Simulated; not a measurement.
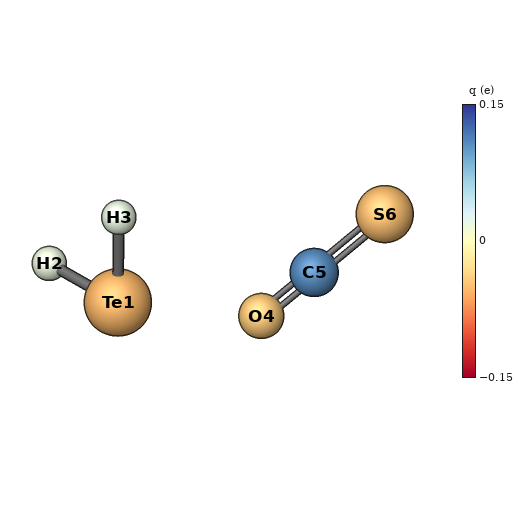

Atoms are coloured by their Mulliken charges. The geometry was computed by an optimisation with PBE-D4/def2-SVP. No frequency run is at hand to confirm it as a minimum. Level of theory: RKS PBE-D4/def2-SVP, core potentials on Te.

Give the Mulliken charges atom by atom.

```tsv
atom	value (e)
Te1	−0.05
H2	0.02
H3	0.02
O4	−0.04
C5	0.11
S6	−0.05
```

Mulliken values depend strongly on the basis set and can even reverse the polarity of a bond.

The run behind this (6 atoms in its input) took 3.6 s (wall time) on 4 threads of Intel Xeon 6975P-C. The host was shared, and the program was a development build.
